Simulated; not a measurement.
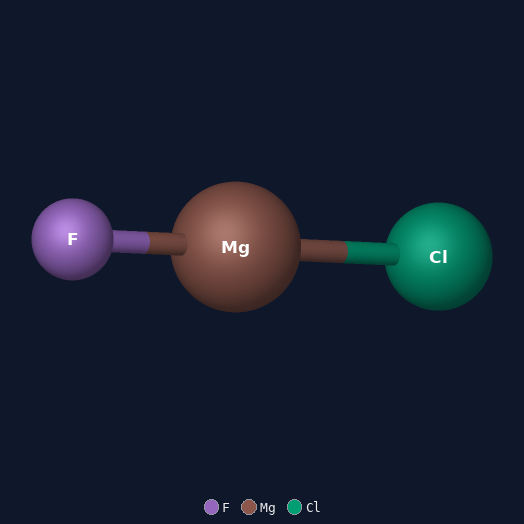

Starting geometry of the run.

Input file:

```yaml
crystal:
  periodic: [false, false, false]
  atoms:
    - {symbol: F, position_ang: [-1.529429, 0.792178, -0.757000]}
    - {symbol: Mg, position_ang: [-0.118112, 0.039642, -0.060771]}
    - {symbol: Cl, position_ang: [1.636641, -0.896620, 0.804571]}
basis:
  gaussian: {orbitals: "6-31G*"}
hamiltonian: {xc: {name: revPBE}, dispersion: d3bj}
md: {timestep: 1 fs, n_steps: 50, ensemble: nvt_langevin, temperature: 1500, initial_velocities: maxwell_boltzmann, friction: 0.01, seed: 817}
```

Command:

```sh
dft run in.yaml --threads 4 --pin off --events-out ev --progress --plain --max-ram 10444MiB
```

What the program printed (its end):

```
mean field -20681.97986854 eV, -760.0487414194 hartree, gradient 1.1e-5 eV, S^2 0.000000; 1 other end points of the search recorded, 0 dependent functions left out
the calculation of the forces begins
reference -20681.97992629 eV, -760.0487435417 hartree; 19, 19 occupied and 34, 34 virtual orbitals, 561 factors
md step    50: t =    50.00 fs  T =   954.7 K  F+E_penalty+E_count = -20682.06519348 eV  E_kin = 0.370217 eV  (26 SCF iters)
Total energy: -20682.06525123 eV, -760.0518791753 hartree
Atom 0 at    -1.538350     1.133911    -0.459721 Å, force     0.287410    -0.444795     0.078619 eV/Å
Atom 1 at    -0.236797     0.004231    -0.022580 Å, force     1.189029    -0.068054     0.487733 eV/Å
Atom 2 at     1.870299    -0.899881     0.769900 Å, force    -1.476438     0.512849    -0.566352 eV/Å
Dipole moment:    -0.373249    -0.172555    -0.170885 e Å
```

Self-consistency was reached.

The calculation behind this (3 atoms in its input) took 16 s of wall time on 4 threads of Arm Neoverse V1. The host was shared, and the program was a development build.
